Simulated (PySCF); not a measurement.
RaN₄H₁₂ (charge +2): single-point calculation

- system: RaN₄H₁₂, charge +2
- method: RKS TPSS, Ra CRENBL with ECP78, N def2-SVP, H def2-SVP; non-relativistic Hamiltonian with a scalar-relativistic core potential; density fitting (PySCF 2.14.0)

It belongs to a series of runs on one base structure; here: finer grid at the relaxed geometry.

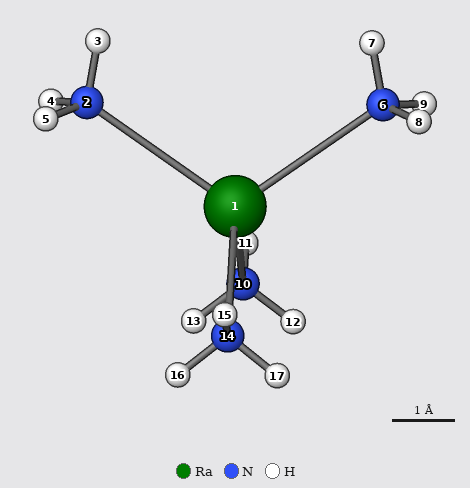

**Figure 1.** The structure (ball-and-stick view, seen at a tilt; atoms are numbered from 1 in the order of the input). Sticks mark near contacts. Bond lengths as drawn: H–N 1.03 Å and N–Ra 2.95 Å.

### The input
```python
mol = gto.M(atom='''
Ra    -0.00000    -0.00000     0.00315
N      1.70428     1.70428     1.70330
H      1.57795     1.57795     2.72044
H      2.72072     1.57580     1.57354
H      1.57580     2.72072     1.57354
N     -1.70428    -1.70428     1.70330
H     -1.57795    -1.57795     2.72044
H     -2.72072    -1.57580     1.57354
H     -1.57580    -2.72072     1.57354
N      1.70269    -1.70269    -1.70255
H      2.33836    -2.33836    -1.19426
H      1.19197    -2.33682    -2.33780
H      2.33682    -1.19197    -2.33780
N     -1.70269     1.70269    -1.70255
H     -2.33836     2.33836    -1.19426
H     -1.19197     2.33682    -2.33780
H     -2.33682     1.19197    -2.33780''',
    basis={'Ra': 'CRENBL', 'N': 'def2-SVP', 'H': 'def2-SVP'},
    ecp={'Ra': 'CRENBL'},
    charge=2, spin=0)
mf = dft.RKS(mol, xc='TPSS')
mf.grids.atom_grid = (75, 302)  # f atoms: at least (60, 302), unpruned
mf = mf.density_fit()  # Ra AutoAux, N def2-universal-JKFIT, H def2-universal-JKFIT
mf.conv_tol = 1e-09; mf.max_cycle = 55
mf.kernel(dm0)
```

The script is an equivalent of the set-up of the self-consistent field. The run itself was carried out by a driver, which started from the orbitals of the step before it where there was one and computed the further properties.

Machine: 4 threads of Intel Xeon @ 2.50GHz (Skylake/Cascade Lake), 12 GiB of memory available, shared host.

Launch command:
```bash
OMP_NUM_THREADS=4 python <driver script>
```

### Log
```
init E= -249.823843613803
  HOMO = -0.549447564195277  LUMO = -0.303324120098443  gap/eV = 6.69736
cycle= 1 E= -249.823844073642  delta_E= -4.6e-07  |g|= 9.62e-05  |ddm|= 0.0149
  HOMO = -0.549448933759793  LUMO = -0.303319896344233  gap/eV = 6.69751
cycle= 2 E= -249.8238440754  delta_E= -1.76e-09  |g|= 4.86e-05  |ddm|= 0.000743
  HOMO = -0.549448242948311  LUMO = -0.303322501661377  gap/eV = 6.69742
cycle= 3 E= -249.823844075948  delta_E= -5.48e-10  |g|= 2.08e-05  |ddm|= 0.000354
  HOMO = -0.549451847531787  LUMO = -0.303322848851163  gap/eV = 6.69751
Extra cycle  E= -249.823844075772  delta_E= 1.75e-10  |g|= 3.51e-05  |ddm|= 0.000122
converged SCF energy = -249.823844075772
```

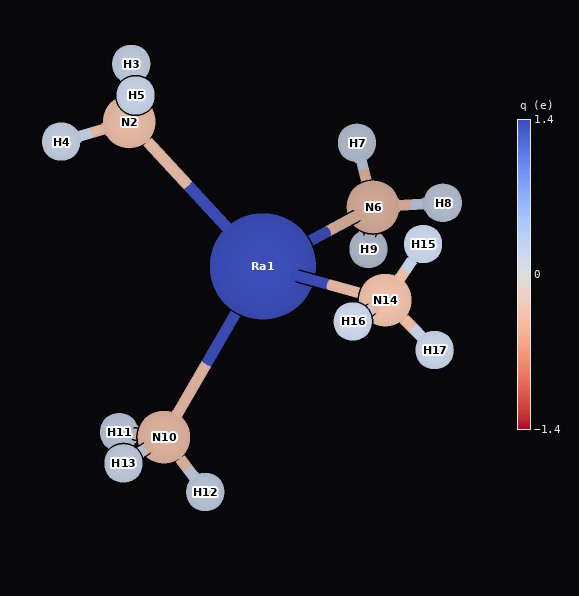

**Figure 2.** Mulliken charges, as the colour of each atom (ball-and-stick view, seen at a tilt; atoms are numbered from 1 in the order of the input). By element: Ra +1.35, N −0.34 and H +0.17 e.

### Summary

```tsv
quantity	value
outcome	converged
total energy	−249.823844 hartree
HOMO	−14.95 eV
LUMO	−8.25 eV
largest force (length of the vector)	0.003 eV/Å
wall time	18 s (CPU time 73 s)
peak memory	4.2 GiB
```
